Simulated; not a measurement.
# Run report: CH7Al, nudged elastic band (part 2 of 2)

Continued. System: CH7Al. Method: RKS PBE/cc-pVDZ. One setting was made poor on purpose. It belongs to a series of runs on one base structure; here: band between the two ends.

Geometry of the input (Å):
```
Al -0.0095  -0.0226  0.3509
C  0.0254  0.2855  2.3119
H  -0.9235  0.0018  2.8124
H  0.8645  -0.2374  2.8163
H  0.1716  1.3728  2.5000
H  1.3680  -0.1943  -0.4665
H  -1.3891  0.1191  -0.4691
H  -0.2862  -2.2771  0.1789
H  -0.2495  -2.1914  0.9509
```

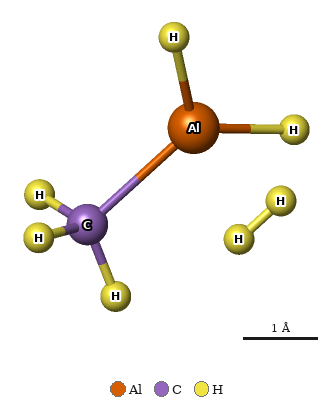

Fig. 1: The input geometry (ball-and-stick view, seen at a tilt). Sticks mark near contacts.

The program's output, continued
```
NEB iter  46: max|band force component| = 4.818e-2 eV/Å  barrier→ = 0.8963 eV  barrier← = 1.2246 eV  CI = image 5  Δτ_max = 0.0117 Å  (138 SCF iters)
NEB iter  47: max|band force component| = 4.216e-2 eV/Å  barrier→ = 0.8958 eV  barrier← = 1.2240 eV  CI = image 5  Δτ_max = 0.0018 Å  (152 SCF iters)
NEB iter  48: max|band force component| = 3.681e-2 eV/Å  barrier→ = 0.8958 eV  barrier← = 1.2240 eV  CI = image 5  Δτ_max = 0.0033 Å  (121 SCF iters)
the calculation of the forces begins
reference -7741.19114282 eV, -284.4835273309 hartree; 13, 13 occupied and 54, 54 virtual orbitals, 839 factors
839 factors; their error is unknown
mean field -7740.03143906 eV, -284.4409090036 hartree, gradient 2.1e-5 eV, S^2 0.000000; 1 other end points of the search recorded, 0 dependent functions left out
the calculation of the forces begins
reference -7740.03148089 eV, -284.4409105410 hartree; 13, 13 occupied and 54, 54 virtual orbitals, 839 factors
NEB iter  49: max|band force component| = 2.990e-2 eV/Å  barrier→ = 0.8958 eV  barrier← = 1.2240 eV  CI = image 5  Δτ_max = 0.0000 Å  (299 SCF iters)
```

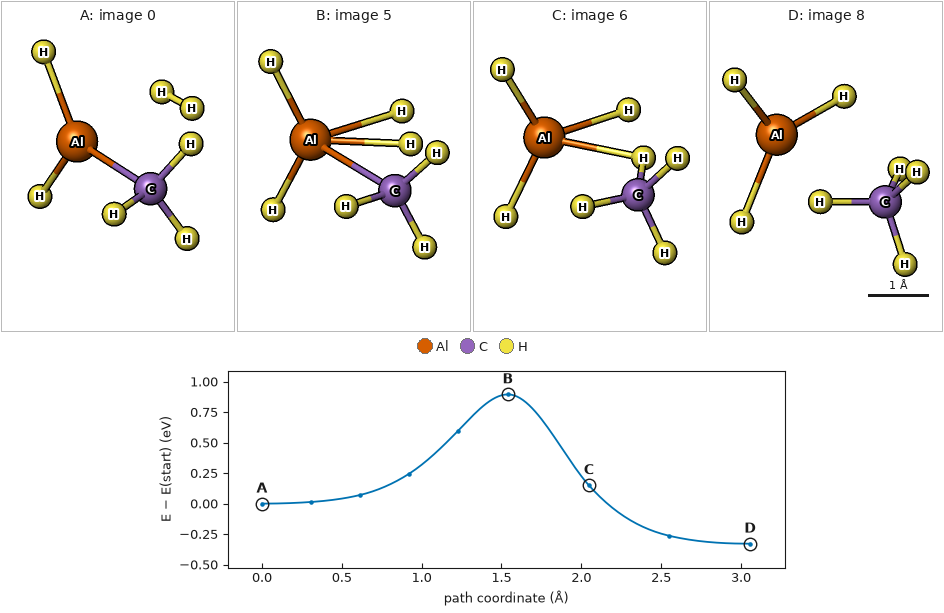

Fig. 2: Images of the last band (counted from 0; ball-and-stick, seen at a tilt) above the energy along the path; the line is a cubic interpolation that uses the forces. The highest image is number 5, 0.896 eV above the start and 1.224 eV above the end (the climbing image); the end lies 0.328 eV below the start. The path is 3.06 Å long. The band converged in 49 iterations.

```
Total energy: -7740.03148089 eV, -284.4409105410 hartree
Atom 0 at    -0.050146    -0.268794     0.059470 Å, force     0.001589    -0.003591     0.000824 eV/Å
Atom 1 at    -0.024977    -0.073755     2.232706 Å, force     0.001731    -0.002735    -0.001624 eV/Å
Atom 2 at    -0.998568    -0.168793     2.752492 Å, force    -0.001616    -0.001797    -0.003429 eV/Å
Atom 3 at     0.774091    -0.531046     2.851186 Å, force    -0.000710     0.005510     0.002376 eV/Å
Atom 4 at     0.216315     1.011663     2.180485 Å, force    -0.004865    -0.001293    -0.003601 eV/Å
Atom 5 at     1.420465    -0.029997    -0.508850 Å, force     0.001966    -0.002896    -0.002268 eV/Å
Atom 6 at    -1.472929     0.191534    -0.493860 Å, force    -0.000146     0.006641     0.008889 eV/Å
Atom 7 at    -0.177305    -1.965783     0.529217 Å, force     0.000384    -0.000555    -0.002507 eV/Å
Atom 8 at    -0.115144    -1.308730     1.382854 Å, force     0.001668     0.000715     0.001339 eV/Å
Dipole moment:     0.008279     0.037999     0.279790 e Å
this run last wrote the band of iteration 49 to [file]
```

The last band as extended XYZ (Å, eV, eV/Å)
```
9
Properties=species:S:1:pos:R:3:forces:R:3 image=0 energy=-7740.92721
Al   -0.0095   -0.0226    0.3509   -0.0004   0.0126   0.0167
C     0.0254    0.2855    2.3119   -0.0006  -0.0143  -0.0147
H    -0.9235    0.0018    2.8124    0.0028   0.0001   0.0073
H     0.8645   -0.2374    2.8163   -0.0023   0.0030   0.0091
H     0.1716    1.3728    2.5000    0.0007   0.0077  -0.0027
H     1.3680   -0.1943   -0.4665   -0.0014  -0.0024  -0.0053
H    -1.3891    0.1191   -0.4691    0.0024  -0.0027  -0.0052
H    -0.2862   -2.2771    0.1789   -0.0022  -0.0059  -0.0099
H    -0.2495   -2.1914    0.9509    0.0009   0.0020   0.0046
9
Properties=species:S:1:pos:R:3:forces:R:3 image=1 energy=-7740.91370
Al   -0.0144   -0.0028    0.3073    0.0005   0.0021   0.0129
C     0.0167    0.2456    2.2782    0.0016   0.0178   0.0096
H    -0.9466   -0.0304    2.7561    0.0025   0.0200   0.0128
H     0.8277   -0.3402    2.7607    0.0047   0.0251   0.0132
H     0.2073    1.3123    2.5269   -0.0020   0.0215   0.0029
H     1.3655   -0.1444   -0.5122   -0.0027  -0.0091   0.0088
H    -1.3947    0.1152   -0.5155    0.0015   0.0024   0.0109
H    -0.2739   -2.2545    0.3183   -0.0019  -0.0228  -0.0415
H    -0.2157   -2.0446    1.0659   -0.0042  -0.0571  -0.0295
9
Properties=species:S:1:pos:R:3:forces:R:3 image=2 energy=-7740.85727
Al   -0.0256   -0.0192    0.2667    0.0086   0.0572   0.0482
C     0.0040    0.1859    2.2465    0.0094   0.0913   0.0244
H    -0.9723   -0.0547    2.7182    0.0063   0.0531   0.0016
H     0.7860   -0.4340    2.7364    0.0132   0.0610  -0.0180
H     0.2386    1.2428    2.4904   -0.0030   0.0816   0.1074
H     1.3653   -0.1208   -0.5389   -0.0202  -0.0230  -0.0035
H    -1.4151    0.1197   -0.5362    0.0217  -0.0179   0.0009
H    -0.2289   -2.1998    0.4487   -0.0137  -0.1015  -0.0979
H    -0.1803   -1.8636    1.1540   -0.0223  -0.2017  -0.0631
9
Properties=species:S:1:pos:R:3:forces:R:3 image=3 energy=-7740.68441
Al   -0.0320   -0.0777    0.2223    0.0256   0.2477   0.1967
C    -0.0072    0.1007    2.2221    0.0220   0.2477   0.0163
H    -0.9847   -0.1022    2.7106    0.0135   0.0897  -0.0537
H     0.7701   -0.4846    2.7625    0.0136   0.0821  -0.1211
H     0.2339    1.1694    2.3786    0.0046   0.2195   0.3176
H     1.3870   -0.0991   -0.5350   -0.0645  -0.0688  -0.0391
H    -1.4400    0.1355   -0.5267    0.0594  -0.0703  -0.0363
H    -0.2014   -2.1071    0.5386   -0.0303  -0.2537  -0.1029
H    -0.1539   -1.6788    1.2126   -0.0439  -0.4939  -0.1775
9
Properties=species:S:1:pos:R:3:forces:R:3 image=4 energy=-7740.32818
Al   -0.0398   -0.1664    0.1530    0.0401   0.4749   0.4253
C    -0.0187    0.0092    2.2171    0.0338   0.3569  -0.0671
H    -0.9939   -0.1460    2.7279    0.0297   0.0752  -0.1052
H     0.7668   -0.5135    2.8095   -0.0187   0.0600  -0.1922
H     0.2206    1.0871    2.2635    0.0177   0.3253   0.3878
H     1.4103   -0.0618   -0.5201   -0.0593  -0.1170  -0.0577
H    -1.4605    0.1597   -0.5118    0.0437  -0.1146  -0.0540
H    -0.1816   -2.0123    0.5717   -0.0191  -0.1969   0.1655
H    -0.1314   -1.4996    1.2749   -0.0679  -0.8638  -0.5026
9
Properties=species:S:1:pos:R:3:forces:R:3 image=5 energy=-7740.03144
Al   -0.0501   -0.2688    0.0595    0.0016  -0.0036   0.0008
C    -0.0250   -0.0738    2.2327    0.0017  -0.0027  -0.0016
H    -0.9986   -0.1688    2.7525   -0.0016  -0.0018  -0.0034
H     0.7741   -0.5310    2.8512   -0.0007   0.0055   0.0024
H     0.2163    1.0117    2.1805   -0.0049  -0.0013  -0.0036
H     1.4205   -0.0300   -0.5089    0.0020  -0.0029  -0.0023
H    -1.4729    0.1915   -0.4939   -0.0001   0.0066   0.0089
H    -0.1773   -1.9658    0.5292    0.0004  -0.0006  -0.0025
H    -0.1151   -1.3087    1.3829    0.0017   0.0007   0.0013
9
Properties=species:S:1:pos:R:3:forces:R:3 image=6 energy=-7740.77636
Al   -0.0650   -0.4342   -0.1054   -0.0390  -0.5334  -0.5209
C    -0.0282   -0.1467    2.3139   -0.0030  -0.2503   0.2652
H    -1.0031   -0.1623    2.8270   -0.0324   0.0214   0.2290
H     0.7910   -0.5140    2.9536    0.0297   0.0769   0.3276
H     0.2102    0.9082    2.0526   -0.0373  -0.3195  -0.4052
H     1.4141    0.0236   -0.5038   -0.0093   0.1722   0.0223
H    -1.4626    0.2482   -0.4783    0.0456   0.1751   0.0426
H    -0.1856   -2.0086    0.3436   -0.0132  -0.1441  -0.6044
H    -0.0990   -1.0580    1.5824    0.0589   0.8018   0.6439
9
Properties=species:S:1:pos:R:3:forces:R:3 image=7 energy=-7741.19110
Al   -0.0745   -0.5437   -0.2603   -0.0032  -0.0710  -0.0903
C    -0.0236   -0.1479    2.4395   -0.0027  -0.0038   0.0688
H    -0.9846   -0.0861    2.9785    0.0069   0.0507   0.0810
H     0.8067   -0.4347    3.1085    0.0079   0.0720   0.0999
H     0.2070    0.8305    1.9754   -0.0126  -0.0592  -0.0756
H     1.3835    0.0722   -0.5324   -0.0193   0.0390  -0.0019
H    -1.4233    0.2941   -0.5040    0.0336   0.0401   0.0112
H    -0.1985   -2.1194    0.0501   -0.0049  -0.0774  -0.1942
H    -0.1208   -1.0088    1.7304   -0.0058   0.0096   0.1011
9
Properties=species:S:1:pos:R:3:forces:R:3 image=8 energy=-7741.25546
Al   -0.0732   -0.5644   -0.3114    0.0003  -0.0036  -0.0020
C    -0.0270   -0.1646    2.4905   -0.0042  -0.0053  -0.0032
H    -0.9681    0.0438    3.0302    0.0024   0.0012   0.0011
H     0.8182   -0.2871    3.1921   -0.0004   0.0004   0.0005
H     0.1983    0.6912    1.8217    0.0013   0.0017  -0.0006
H     1.3747    0.1051   -0.5097   -0.0013   0.0020   0.0010
H    -1.4021    0.3309   -0.4334    0.0013   0.0006   0.0006
H    -0.1998   -2.1677   -0.2419   -0.0002   0.0014   0.0013
H    -0.1490   -1.1308    1.9477    0.0009   0.0016   0.0012
```

Summary

| quantity | value |
| --- | --- |
| outcome | converged |
| highest image above the start | 0.896 eV |
| highest image above the end | 1.224 eV |
| hardware | 1 thread of Arm Neoverse V1, 24 GiB of memory available, shared host |
| wall time | 8.3 min |
| peak memory | 0.12 GiB |

Notes

A deliberately poor setting: step length. Whether the highest image is a saddle point, and of what order, was not checked.
